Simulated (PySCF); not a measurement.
AuCl

```xyz
2

Au    0.0000    0.0000   -0.3376
Cl    0.0000    0.0000    1.9014
```

Core potentials replace the inner electrons of Au.

Level of theory: PBE0/cc-pVDZ(-PP), non-relativistic Hamiltonian with scalar-relativistic core potentials where named, at a bond length of 2.239 Å in PySCF.

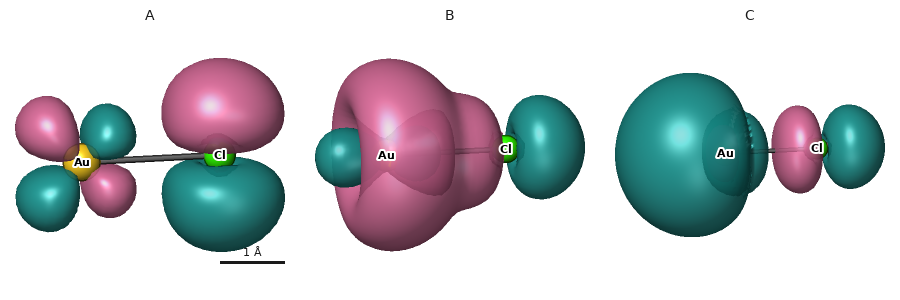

Figure 1. Three frontier orbitals, each drawn at the value that holds 80 % of its norm (teal and pink are the two phases), in no order; of a degenerate pair one member is drawn.

### Label each orbital by symmetry, say whether it is occupied, and order them by energy.

Orbital B: σ, occupied, −8.40 eV; mainly on Au (75 %).
Orbital A: π, occupied, −7.97 eV; mainly on Cl (75 %).
Orbital C: σ, empty, −3.84 eV; mainly on Au (80 %).

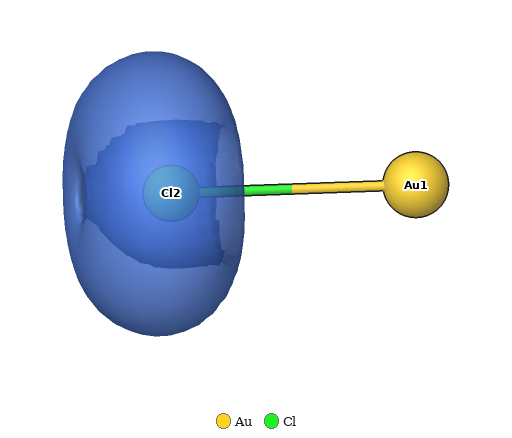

Figure 2. Isosurface of the electron localisation function at 0.8 (blue), seen from one side. Core shells and regions of very low density are left out.

### Where are the electrons localised?

The ELF exceeds this value in one region wrapped around Cl (its valence shell).


Au–Cl (2.24 Å): the ELF peaks at about 0.75 in the valence shell of Cl, 0.8 Å from its nucleus, and is about 0.35 at the midpoint.

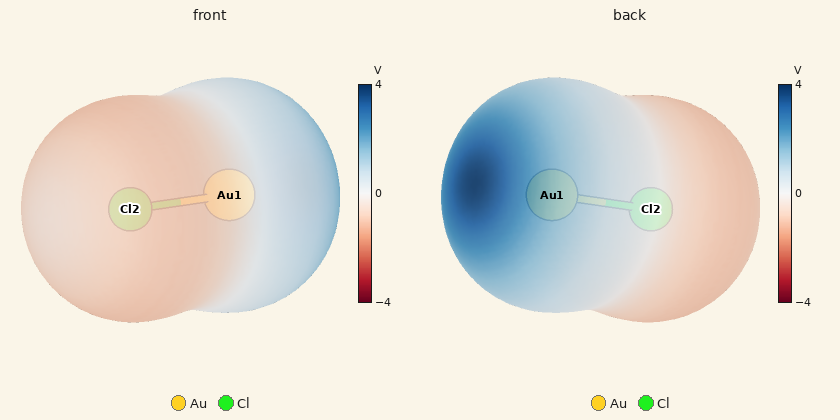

Figure 3. The molecular electrostatic potential painted on the density surface at 0.002 e/bohr³, seen from the front and from behind; the colour scale runs from red (negative) to blue (positive).

### Describe the electrostatic potential map.

The most negative region (about −1.0 V, or −23 kcal/mol for a unit charge) lies over Cl2, the most positive (about +3.8 V, or +88 kcal/mol for a unit charge) over Au1.
